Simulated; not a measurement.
## Run report: PaCl3, band-structure calculation

The run: band-structure calculation of PaCl3 (Pm-3m, 4 atoms in the cell). Method and program: DFT PBEsol, scalar-relativistic, plane waves, PAW, spin-polarised.

The structure was built on a prototype by a generator; it need not be a known phase. Figures and captions count atoms from 1; the log counts them from 0 in places.

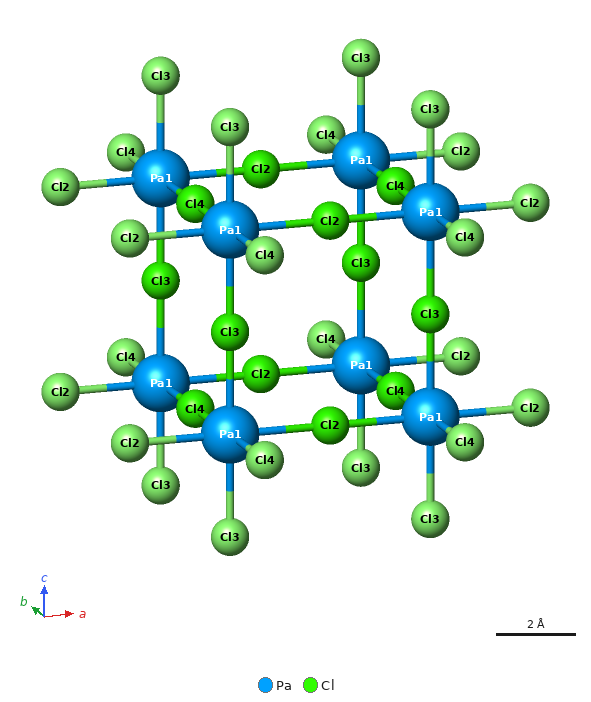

Figure 1. The structure as given in the input (ball-and-stick view of the cell of the calculation, seen slightly off an axis; neighbours outside the cell are drawn fainter; atoms are numbered from 1 in the order of the input). Near neighbours in the crystal (not all of them lie inside the picture): Pa has 6 Cl at 2.69 Å; Cl has 2 Pa at 2.69 Å.

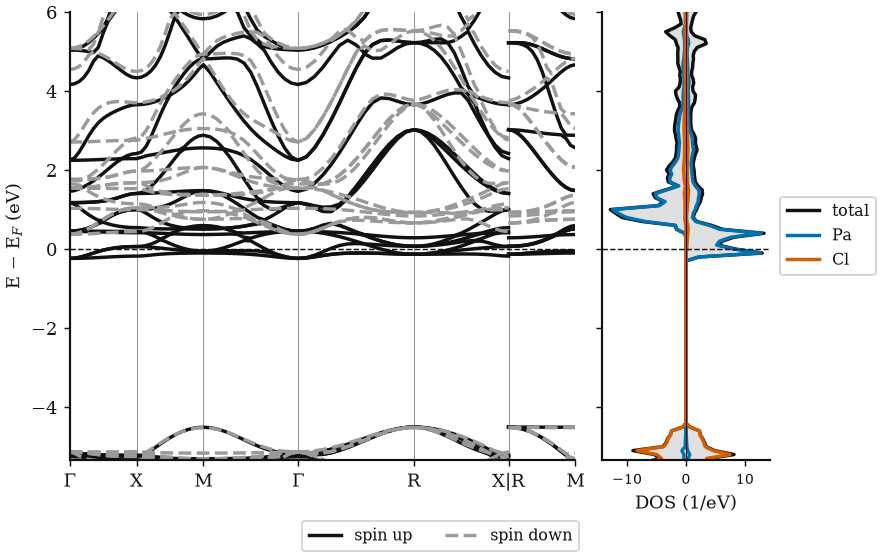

Figure 2. Band structure along Γ–X–M–Γ–R–X|R–M and density of states (projected on Löwdin-orthogonalised atomic shells), with energies from the Fermi level. One spin channel is metallic and the other has a gap: a half-metal.

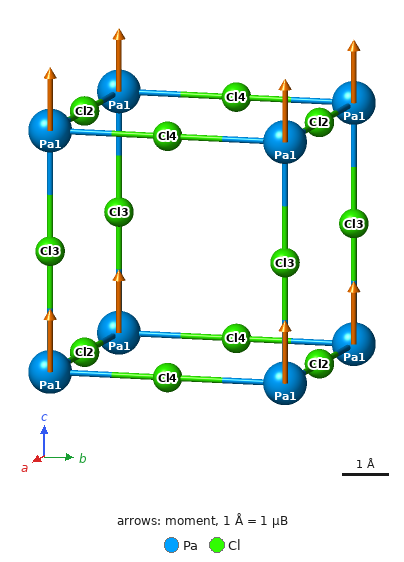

Figure 3. Magnetic moments of the sites as orange arrows (ball-and-stick view of the cell of the calculation, seen slightly off an axis; atoms are numbered from 1 in the order of the input); small moments hardly show. The run is collinear, so the axis drawn is arbitrary. Site moments: Pa1 (1.41 μB). They are counted near the atoms and needn't add up to the moment of the cell.

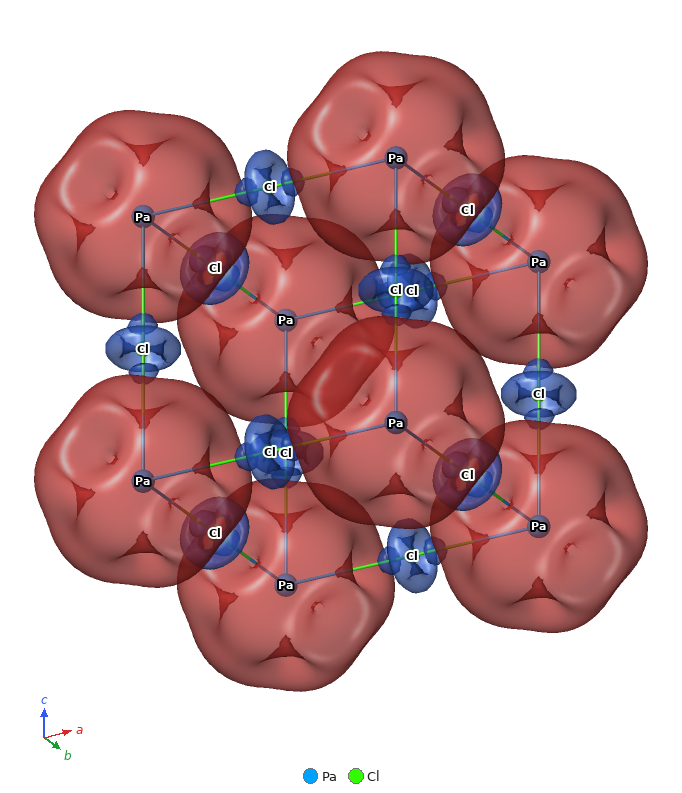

Figure 4. Isosurfaces of the spin density at +0.01 (red) and −0.01 e/Å³ (blue), seen at an oblique angle. Sticks mark near contacts. The outline is the cell set on symmetry axes. The cell of the calculation (4 atoms) carries 2.0 μB net. In a PAW calculation such maps are meaningful between the atoms, not at the nuclei.

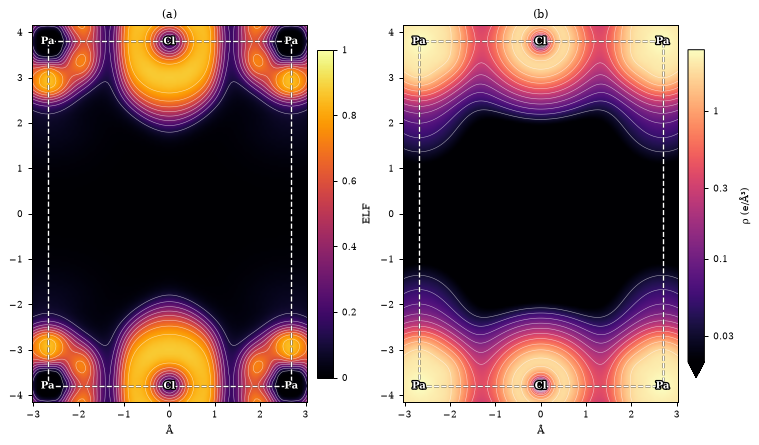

Figure 5. (a) electron localisation function; (b) valence pseudo-density on the (110) plane of the conventional cell. The section cuts through Pa and Cl sites. Pa–Cl (2.69 Å): the density is about 0.39 e/Å³ at the midpoint; the ELF peaks at about 0.85 in the valence shell of Cl, 0.8 Å from its nucleus, and drops to about 0.20 between the two atoms; no shared pair; the contact is polar. The density dies away to nearly zero in the voids. The strong features right at Pa lie inside the PAW spheres (semicore, d or f shells) and say nothing about bonding.

These pictures come from the run below.

The input:
```yaml
crystal:
  lattice:
    - [5.3700845662, 0.0, 0.0]
    - [0.0, 5.3700845662, 0.0]
    - [0.0, 0.0, 5.3700845662]
  atoms:
    - { symbol: Pa, position: [0.0, 0.0, 0.0], spin: 1.55 }
    - { symbol: Cl, position: [0.5, 0.0, 0.0] }
    - { symbol: Cl, position: [0.0, 0.0, 0.5] }
    - { symbol: Cl, position: [0.0, 0.5, 0.0] }
basis:
  ecutwfc: 420
  ecutrho_ratio: 4
kpoints:
  mp_grid: { grid: [6, 6, 6] }
  band_path:
    path:
      - [[0.0, 0.0, 0.0], [0.0, 0.5, 0.0], [0.5, 0.5, 0.0], [0.0, 0.0, 0.0], [0.5, 0.5, 0.5], [0.0, 0.5, 0.0]]
      - [[0.5, 0.5, 0.5], [0.5, 0.5, 0.0]]
    npoints: 14
hamiltonian:
  xc: pbesol
scf:
  occupations: { method: gaussian, width: 0.05 }
  lower_state_search: "off"
  n_extra_bands: 20
output:
  forces: true
  stress: true
  eigenvalues: true
  populations: true
  hubbard: { sites: [{ species: Pa, l: f }] }
  dos: { projected: true, de: 0.02, nscf_kmesh: { grid: [9, 9, 9] } }
  bader: false
  write_density: true
  write_potential: true
  elf: true
  volumetric_format: npy
magnetization:
  spin_polarized: true
checkpoint:
  read: start.run
  write: ck
  compress: false
  write_wavefunctions: false
  write_every: 100000
```

Launched with:
```bash
dft run input.yaml --threads 4 --pin off --max-ram 4096MiB --backend cpu --events-out ev --progress --plain --runs-dir out
```

Output:
```
Warning: checkpoint.read: spin seed differs: saved bf9e85790c54…, current a9a2dc57f40b…; the loaded state replaces the seed-built initial guess (but the starting_ns of a DFT+U solve that opens without the state's occupation matrices), so the run may converge into the producing seed's basin, or, where the symmetry group that follows from this deck's starting moments and starting_ns does not hold the saved magnetisation, lose that magnetisation at its first build. Where atoms have moved since the state was saved, this difference can also decide whether moments are moved with them. A self-consistent run of this deck without the state starts from its starting moments and, under a DFT+U term, its starting_ns
Pa: projections on atomic orbitals take those of the free atom [Xe 4f14 5d10] 5f2 6s2 6p6 6d1 7s2, of charge +0.00 (hamiltonian.pseudopotentials.projection_atoms); the dataset's partial waves leave at most 6.5e-5 of an orbital's norm unspanned inside its sphere
scf.n_extra_bands = 20 over 17 filled bands (N_el = 34.0): the run solves 37 bands
Engine: dft, aarch64-unknown-linux-gnu
Pseudopotentials: kind: paw
Pseudopotential: Pa, paw, valence charge 13, recommended cutoff 420 eV (normal), Pa.paw
Pseudopotential: Cl, paw, valence charge 7, recommended cutoff 420 eV (normal), Cl.paw
Functional definition: PBEsol
  exchange = pbesol_x
  correlation = pbesol_c
Crystal: 4 atoms, lattice volume = 154.861 Å³
Basis set: ecut = 420 eV, 2969 PW (Γ), exchange–correlation on 72×72×72 points (8 copies of the dense FFT grid, shifted against one another)
Bands: 37, of which v1, the nominal top of the filled ones, is band 17 counted from 1 (16 counted from 0)
Symmetry: 48 space group operations
Space group: Pm-3m (ITA 221), of the structure as read, at distance tolerance 5.4e-5 Å
Magnetic group: BNS 221.92 (UNI 1594), of the structure as read, at distance tolerance 5.4e-5 Å
k-points: 20 of 216
Non-local potential: Pa, projectors of the file, l = 0: 3, l = 1: 2, l = 2: 2, l = 3: 3
Non-local potential: Cl, projectors of the file, l = 0: 2, l = 1: 2, l = 2: 2
PAW form: soft (Blöchl's): semilocal exchange-correlation on the pseudo side does not see the compensation charge
PAW frozen core: Pa, regenerated for the run's functional, and the local potential with it (the file was generated under x = pbe(κ = 0.804, μ = 0.2195149727645171), c = pbe(β = 0.06672455060314922))
PAW frozen core: Cl, regenerated for the run's functional, and the local potential with it (the file was generated under x = pbe(κ = 0.804, μ = 0.2195149727645171), c = pbe(β = 0.06672455060314922))
PAW one-centre angular grid: Pa, 590 points (default); XC on 64 Gauss nodes
PAW one-centre angular grid: Cl, 110 points (default); XC on 64 Gauss nodes
Initial density: read from a saved state, or passed on in memory by an earlier SCF of this step, an earlier step, the calling program or the single point that the run made first
Stability of the state it starts from, as read at its close in the collinear treatment: not read negative (Ritz values of 1 − χ₀K, real part plus size of imaginary part, from 0.36 to 0.46, by its mixing steps under the symmetry group of the SCF that read it); its run was given moments
Starting moments: Σ|m| = 1.55 μB on 1 of 4 sites; this step starts from the density that it was given
Initial wavefunctions: pseudopotential atomic-orbital guess
Functional: x = pbesol(κ = 0.804, μ = 0.12345679012345678), c = pbesol(β = 0.046)
iter 1 solved again at ethr=3.39e-7 eV; its pass at ethr=3.10e-3 eV (dr2=1.15e-4 eV) is discarded
SCF iter   1: F=—  HF=-16655.328978 eV  |F-HF|=—  |Δ(HF+E_count)|=         —  Δρ=1.09e-6 (↑1.09e-6 ↓3.71e-7)  dr2=2.72e-9  dr2_m=3.07e-10  M=2.000 μB ∫|m|=2.141 μB  β_m=0.30  ethr=3.39e-7  ⟨swp⟩=3.3  Hψ=11434  notcnv=0
eigensolver tolerance schedule: the retry pair's looser diagonalisation over-reported the residual by 42494.99 of it (diagonalisation noise at an unbounded share of the residual, at the tolerance the schedule requests for it); recorded, not acted on — ethr = c·dr2/N_el stays at c = 1.0e-1
preconditioner: auto → none  [metal: Δε(μ)=0.023 eV  Ē_g=11.652 eV  σ=0.050 eV  W_gap=0.25  n_scr=26 (ndim 8)  ℏωp=15.2 eV  f_vac=0.277  D(μ)=8.63/eV (n_scr^D=80)]
SCF iter   2: F=—  HF=-16655.328977 eV  |F-HF|=—  |Δ(HF+E_count)|=   1.11e-6  Δρ=8.19e-7 (↑8.19e-7 ↓1.58e-7)  dr2=1.96e-9  dr2_m=1.67e-10  M=2.000 μB ∫|m|=2.141 μB  β_m=0.23  ethr=7.99e-12  ⟨swp⟩=12.8  Hψ=9173  notcnv=0
SCF iter   3: F=-16655.328977 eV  HF=-16655.328977 eV  |F-HF|=3.64e-12  |Δ(HF+E_count)|=  2.69e-10  Δρ=1.09e-7 (↑1.09e-7 ↓9.52e-8)  dr2=1.71e-11  dr2_m=4.10e-12  M=2.000 μB ∫|m|=2.141 μB  ethr=5.75e-12  ⟨swp⟩=5.0  Hψ=5577  notcnv=0
SCF 1 converged in 3 iterations: F = -16655.328977 eV  dr2 = 1.71e-11
  greatest PAW one-centre occupation: 0.985 electrons in one spin orbital (limit 2), on the Pa atom at site 0 (counted from 0), in its partial waves of l = 0
NSCF: frozen V_eff on 86 k-points
NSCF: frozen V_eff on 35 k-points
WARN: The input density's exchange-correlation potential varies sharply where the density is thin. Do not read a vacuum level from v_tot or v_xc, or from such a field of the output density. On a cell that repeats whose density bears no net charge and no dipole along the vacuum's axis use v_es (v_loc + v_h of the components); under efield.dipole_correction with no amplitude use v_es + v_field, which holds any external_charges[].barrier, or the levels of the report's work_function block, which leave it out; under a non-zero efield.amplitude the vacuum is tilted and has no level; on a cell that repeats and bears such a dipole with no correction it is tilted too, and efield.dipole_correction with no amplitude gives each side of its ramp a level where efield: is served; in a cell that repeats whose density bears a net charge (total_charge, or a fill off its count) it is curved and has none; of a slab under crystal.periodic whose density bears no net charge use v_es, which has a level on each side, short of where the two are joined; of another it falls or rises all the way out and has none; of a slab beside external_charges read slab_vacuum_level instead, which it has where they leave it neutral. The grid or the basis barely resolves most such structure, and the values can differ between equally converged runs; as a rule a tighter scf.convergence.dr2_threshold does not remove it. Where the density itself ripples (under the LDA too) a higher basis.ecutwfc lessens it. The files hold the spikes' plane waves up to the density's cutoff. Files: v_tot and the like, and their columns of v_z.tsv (output.write_potential); v_xc and the like, and their columns of v_comp_z.tsv (output.write_potential_components); where files of the output density stand in their place, no point of their own thin density is over the threshold below, and this is of outcome.potential() and, of a run that writes arrays (npy), the arrays of these names. Measured: with its Gaussian average of σ = 0.25 Å subtracted twice, the exchange-correlation potential is over 0.1 eV at 407 of the grid points where the equally averaged density (valence and model cores) is under 1e-3 e/Å³, and 1.76 eV at the most among them, at an averaged density of 2.3e-4 e/Å³. See output.write_potential in the manual, Limitations
SCF converged after 3 iterations
Magnetization: 2.0000 μB (18.0000 up, 16.0000 down)
Absolute magnetization: 2.1412 μB (∫|ρ↑−ρ↓|, with the PAW one-centre terms)
Spin contamination: 0.0051 ħ² per cell (⟨S²⟩ above its minimum at these occupations)
Per-site moments (μB) at R_I (Å): [(1.4127475103222213, 1.10757994177875), (-0.007900414373825125, 1.10757994177875), (-0.007900414373825155, 1.10757994177875), (-0.007900414373825609, 1.10757994177875)]
Free energy (F): -16655.328977 eV
Harris-Foulkes:  -16655.328977 eV  (|F-HF|=3.64e-12)
Internal energy: -16655.318190 eV  (E = F + TS)
E sigma→0 (E₀):  -16655.323583 eV
Entropy (-TS):   -0.010787 eV (-2.697 meV/atom)
Fermi energy:    4.906875 eV
--- Per-component energies (eV) ---
  E_band       = -240.525390
  E_kinetic    = 729.561093
  E_local      = -2209.853342  (includes V_loc(G=0)·N_el)
  E_nonlocal   = 295.162529
  E_hartree    = 793.604205
  E_xc         = -545.779807
  E_vxc        = -534.972493  (∫ρ·V_xc dr)
  E_paw        = -14216.487349  (= ΣΔE_a)
  E_vpaw       = -107.631848  (= ΣTr[D̂ρ^β])
  E_aug_tail   = 0.000285  (compensation charges beyond the density's cutoff)
  E_ewald      = -1501.918863
  E_core_change = 0.393059  (= ΣΔE_core)
  E_smearing   = -0.010787  (= −TS)
  E_closure    = 0.000000  (closes the sum)
  Σ components = -16655.328977   (vs F -16655.328977, Δ=0.00e0)
--- Forces (eV/Å), atoms counted from 1 ---
  atom   1  Pa    -0.00000000     0.00000000     0.00000000
  atom   2  Cl    -0.00000000    -0.00000000     0.00000000
  atom   3  Cl     0.00000000     0.00000000     0.00000000
  atom   4  Cl     0.00000000     0.00000000    -0.00000000
  max |Σ_I F_I| component: 5.65e-30 eV/Å
--- Stress (GPa, compression-positive) ---
       -0.000054       0.000000       0.000000
       -0.000000      -0.000054       0.000000
        0.000000       0.000000      -0.000054
  P = ⅓ Tr σ = -0.0001 GPa (-0.001 kbar)
--- Band table (eV; the first three rows and the last of 40) ---
  k-point 0 ↑: bands = ["-37.9897", "-15.0347", "-15.0347", "-15.0347", "-12.6372", "-12.4557", "-12.4557", "-0.5037", "-0.5037", "-0.5037", "-0.3409", "-0.3409", "-0.3409", "-0.2640", "-0.2640", "-0.2640", "4.6708", "4.6708", "4.6708", "5.3542", "5.3613", "5.3613", "5.3613", "6.0822", "6.0822", "6.0822", "6.3673", "7.1536", "7.1536", "9.0715", "9.9457", "9.9457", "12.8201", "12.8201", "12.8201", "13.5552", "13.5552"]
  k-point 1 ↑: bands = ["-37.9895", "-15.2117", "-15.0336", "-15.0336", "-12.5899", "-12.4551", "-12.1754", "-0.9951", "-0.5189", "-0.5189", "-0.4620", "-0.3667", "-0.3667", "-0.2985", "-0.2985", "-0.2845", "4.6848", "4.7935", "4.7935", "5.3466", "5.3595", "5.4746", "5.4746", "5.7231", "6.0957", "6.0957", "6.6070", "7.1651", "7.9001", "9.5768", "9.8871", "10.2027", "12.4582", "12.4582", "12.6500", "13.3121", "13.6950"]
  k-point 2 ↑: bands = ["-37.9891", "-15.4894", "-15.0315", "-15.0315", "-12.5771", "-12.4538", "-11.5778", "-2.0240", "-0.5895", "-0.5895", "-0.5316", "-0.4223", "-0.4223", "-0.3248", "-0.3113", "-0.3113", "4.7139", "4.9342", "4.9342", "5.3301", "5.3559", "5.5059", "5.7840", "5.7840", "6.1790", "6.1790", "7.0581", "7.1864", "8.3821", "9.5624", "10.8872", "11.1923", "12.1251", "12.1251", "12.9352", "13.0067", "13.0541"]
  k-point 19 ↓: bands = ["-37.1149", "-15.0127", "-15.0127", "-15.0127", "-11.0618", "-11.0618", "-11.0618", "-2.4952", "-2.2695", "-2.2695", "-1.3560", "-1.3560", "-1.3560", "0.3909", "0.3909", "0.3909", "5.5686", "5.5686", "5.5686", "5.7443", "5.8339", "5.8339", "5.8339", "8.5783", "8.5783", "8.5783", "8.6640", "10.4324", "10.4324", "10.4324", "11.8761", "11.8761", "11.8761", "12.8871", "12.8871", "12.8871", "13.0627"]
--- Löwdin populations: 4 sites ---
  site symbol       q [e]    m [muB]
     0     Pa     12.6594     2.0670
     1     Cl      7.0713    -0.0383
     2     Cl      7.0713    -0.0383
     3     Cl      7.0713    -0.0383
  spilling = 0.003722 (of n_electrons = 34.000000)
--- Occupation matrices: 1 shell (Löwdin-built; ε = 2.00e-2, provisional) ---
  Pa0 f_5F: site group Oh (m-3m)
  Pa0 f_5F up     Tr n = 1.8270  λ = 0.000 0.111 0.111 0.111 0.498 0.498 0.498  [xyz 1.00 (A2u 1.00) A2u(1.00) | 3× z3 0.33 (T1u 1.00) T1u(1.00) | 3× z(x2-y2) 0.33 (T2u 1.00) T2u(1.00)]
  Pa0 f_5F dn     Tr n = 0.2454  λ = 0.000 0.025 0.025 0.025 0.057 0.057 0.057  [xyz 1.00 (A2u 1.00) A2u(1.00) | 3× z(x2-y2) 0.33 (T2u 1.00) T2u(1.00) | 3× z3 0.33 (T1u 1.00) T1u(1.00)]
  Tr n, λ and their labels are of the run-group-symmetrised matrices; stabiliser: 48 of 96 elements of G0×{1,Θ} (closed), max defect 1.3e-15 at τ = 4.2e-3
```

File populations.tsv:
```
# site	symbol	l	j	q_up	q_dn
# orbitals = lowdin
# n_electrons = 34.000000
# spilling = 0.003722
# projection_atom_Pa: [Xe 4f14 5d10] 5f2 6s2 6p6 6d1 7s2
0	Pa	0_6S	-	0.987867	0.988250
0	Pa	0_7S	-	0.205208	0.195248
0	Pa	1_6P	-	2.984293	2.984856
0	Pa	2_6D	-	1.358801	0.882478
0	Pa	3_5F	-	1.827026	0.245374
1	Cl	0_3S	-	0.897185	0.898970
1	Cl	1_3P	-	2.619326	2.655869
2	Cl	0_3S	-	0.897185	0.898970
2	Cl	1_3P	-	2.619326	2.655869
3	Cl	0_3S	-	0.897185	0.898970
3	Cl	1_3P	-	2.619326	2.655869
```

Results in brief:

| quantity | value |
| --- | --- |
| outcome | converged |
| space group (tolerance 0.01 Å) | Pm-3m (221) |
| electrons treated | 34 |
| free energy | −16655.3290 eV |
| Fermi energy | 4.907 eV |
| gap on the k-point mesh | none (metallic) |
| net moment of the cell | 2.00 μB |
| integrated absolute moment | 2.14 μB |
| pressure | 0.00 GPa |
| largest force (length of the vector) | under 0.001 eV/Å |
| hardware | 4 threads of Arm Neoverse N1, 16 GiB of memory available, shared host |
| wall time | 20 s (CPU time 78 s) |
| peak memory | 0.76 GiB |

The program warns: no lower state was ruled out; the exchange-correlation potential is rough where the density is thin. Spin–orbit coupling is left out, which matters for Pa.
